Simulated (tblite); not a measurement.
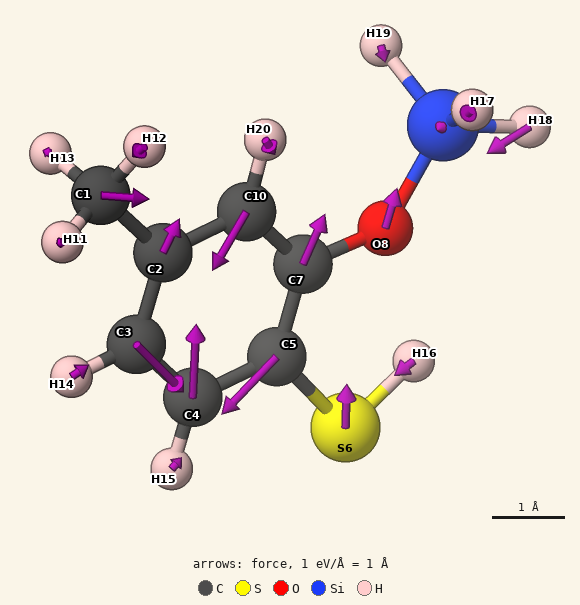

Starting geometry of C₇H₁₀OSSi with the computed forces as purple arrows. A ball-and-stick model, seen at a tilt.

These are results of GFN2-xTB geometry optimisation, gas phase in tblite, not measurements. 

Question: Is this structure relaxed? If not, where do the atoms go?

Answer: It isn't relaxed: the largest force vector, on a C atom, is 1.29 eV/Å. The final displacements follow the starting forces only in part (cosine between the two patterns 0.38). The energy falls by 19.0 kJ/mol in 30 geometry steps. An H atom moves most after the best rigid fit: 0.28 Å. By element the largest moves are H 0.28 Å, Si 0.07 Å, S 0.06 Å, C 0.04 Å, O 0.03 Å. Near-neighbour distances that change, for instance: H–Si 1.489 → 1.454 Å, O–Si 1.660 → 1.628 Å, C–C 1.412 → 1.381 Å, C–S 1.793 → 1.766 Å. Bond angles that change, for instance: O–Si–H 109.7° → 98.3°, H–Si–H 109.3° → 113.6°, C–C–H 121.7° → 118.1°. The run took 0.29 s on 1 thread of Arm Neoverse V1 (shared host).
